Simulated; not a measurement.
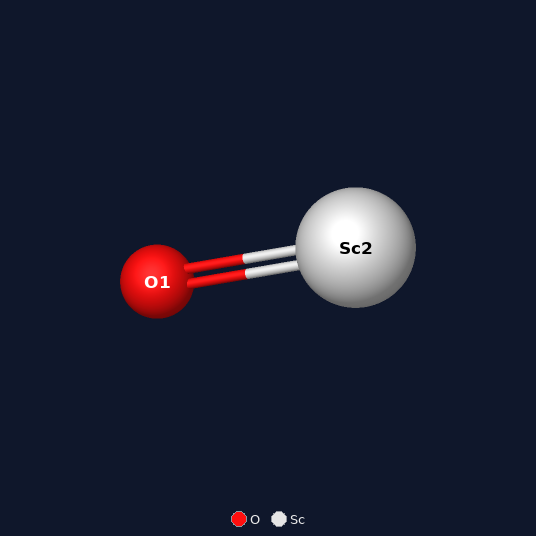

Charge 0, doublet. Sticks follow a distance rule. Harmonic vibrations computed with UKS PBE0-D4/def2-TZVP at a stationary point of the same level.

Minimum or transition state?

A minimum: no imaginary frequency, and the lowest mode lies at 1028 cm⁻¹.

How many vibrational modes are there, and where do they lie?

1 modes: 1028 cm⁻¹.

Cost: the PBE0-D4/def2-TZVP vibrational analysis behind this (2 atoms in its input) needed 16 s of wall time on 2 threads of AMD EPYC 7R13. The host was shared, and the program was a development build.
